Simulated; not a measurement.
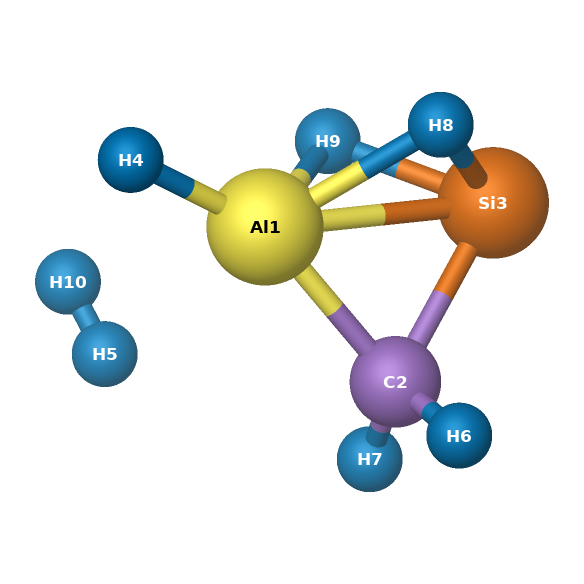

The atoms are numbered. The computed structure is the end point of a PBE0-D4/def2-TZVP optimisation. No frequency run is at hand to confirm it as a minimum.

Give the bond lengths.

| bond | length (Å) |
| --- | --- |
| Al1–C2 | 1.907 |
| Al1–Si3 | 2.382 |
| Al1–H4 | 1.570 |
| Al1–H8 | 1.873 |
| Al1–H9 | 1.830 |
| C2–Si3 | 1.976 |
| C2–H6 | 1.090 |
| C2–H7 | 1.089 |
| Si3–H8 | 1.641 |
| Si3–H9 | 1.664 |
| H5–H10 | 0.753 |

Timing: the PBE0-D4/def2-TZVP run behind this (10 atoms in its input) took 29 s of wall time on 2 threads of Arm Neoverse V2. The host was shared, and the program was a development build.
